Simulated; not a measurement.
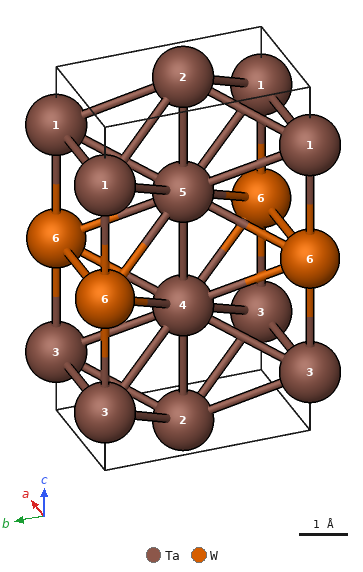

This is the input geometry for a relaxation of a crystal of Ta$_{5}$W (a generated structure, set up in Pmmm). The picture is a ball-and-stick view of the cell of the calculation, seen from a free direction.

Computed with DFT PBE, scalar-relativistic, plane waves, PAW.

Input file:
```yaml
crystal:
  lattice:
    - [2.797889157, 0.0, 0.0]
    - [0.0, 4.6787127178, 0.0]
    - [0.0, 0.0, 8.367519882]
  atoms:
    - { symbol: Ta, position: [0.0, 0.0, 0.8307343444] }
    - { symbol: Ta, position: [0.5, 0.5, 0.0] }
    - { symbol: Ta, position: [0.0, 0.0, 0.1692656556] }
    - { symbol: Ta, position: [0.5, 0.5, 0.3345426606] }
    - { symbol: Ta, position: [0.5, 0.5, 0.6654573394] }
    - { symbol: W, position: [0.0, 0.0, 0.5] }
basis:
  ecutwfc: 420
kpoints:
  mp_grid: { grid: [14, 8, 6] }
hamiltonian:
  xc: pbe
scf:
  occupations: { method: gaussian, width: 0.1 }
output:
  forces: true
  stress: true
  eigenvalues: true
  write_density: true
  write_potential: true
  elf: true
  volumetric_format: npy
relax:
  adjacent_minimum: "off"
  f_tol: 0.01
  max_steps: 80
  cell: { stress_tol: 0.05 }
```

Run as
```bash
dft run input.yaml --threads 1 --pin off --max-ram 2560MiB --backend cpu --events-out ev --progress --plain --runs-dir out
```

**Predict the outcome.**

The largest moves relative to the cell, 0.011 Å, are those of Ta1 and Ta3. Ta1 goes along −c. W stays in place. Cell: a 2.798 → 2.757 Å (−1.5 %), b 4.679 → 4.769 Å (+1.9 %), c 8.368 → 8.303 Å (−0.8 %). Volume −0.3 %. Near-neighbour distances that change, for instance: Ta4–Ta5 2.769 → 2.726 Å, W6–W6 2.798 → 2.757 Å, Ta1–Ta1 2.798 → 2.757 Å, Ta1–W6 2.767 → 2.735 Å. The space group stays Pmmm (No. 47). Over 4 accepted moves (6 points after the start) the energy falls by 7.6 meV per atom. The largest force component goes from 0.18 to 0.0013 eV/Å. The pressure goes from −0.59 to 0.01 GPa. The line search rejected the trial step at point 1 of the run, counted from 0. The SCF was repeated once at an unchanged geometry on a basis and grid sized afresh for the cell, which shifted the energy by less than 0.05 meV per atom at most. The run took 11 min on 1 thread of Intel(R) Xeon(R) Processor @ 2.50GHz (Skylake/Cascade Lake), with other jobs on the host, peak memory 0.84 GiB.

Step by step:

```json
{"step": "0", "E − E(0), meV/atom": "0.00", "largest force component, eV/Å": "0.1795", "pressure, GPa": "-0.59", "volume, Å³/atom": "18.256", "note": ""}
{"step": "1", "E − E(0), meV/atom": "9.44", "largest force component, eV/Å": "0.4581", "pressure, GPa": "-1.51", "volume, Å³/atom": "18.388", "note": "rejected"}
{"step": "2", "E − E(0), meV/atom": "-7.26", "largest force component, eV/Å": "0.0229", "pressure, GPa": "-0.06", "volume, Å³/atom": "18.201", "note": ""}
{"step": "3", "E − E(0), meV/atom": "-7.37", "largest force component, eV/Å": "0.0766", "pressure, GPa": "0.16", "volume, Å³/atom": "18.180", "note": ""}
{"step": "4", "E − E(0), meV/atom": "-7.56", "largest force component, eV/Å": "0.0104", "pressure, GPa": "-0.01", "volume, Å³/atom": "18.196", "note": ""}
{"step": "5", "E − E(0), meV/atom": "-7.57", "largest force component, eV/Å": "0.0013", "pressure, GPa": "0.01", "volume, Å³/atom": "18.194", "note": ""}
{"step": "6", "E − E(0), meV/atom": "-7.58", "largest force component, eV/Å": "0.0013", "pressure, GPa": "0.01", "volume, Å³/atom": "18.194", "note": "same geometry, new basis"}
```

Final geometry:

```
CELL_PARAMETERS angstrom
2.75685 0.00000 0.00000
0.00000 4.76910 0.00000
0.00000 0.00000 8.30309
ATOMIC_POSITIONS crystal
Ta 0.00000 0.00000 0.82935
Ta 0.50000 0.50000 0.00000
Ta 0.00000 0.00000 0.17065
Ta 0.50000 0.50000 0.33585
Ta 0.50000 0.50000 0.66415
W 0.00000 0.00000 0.50000
```

The end point in the same view:

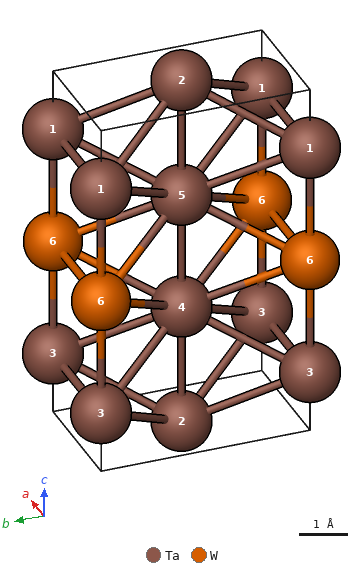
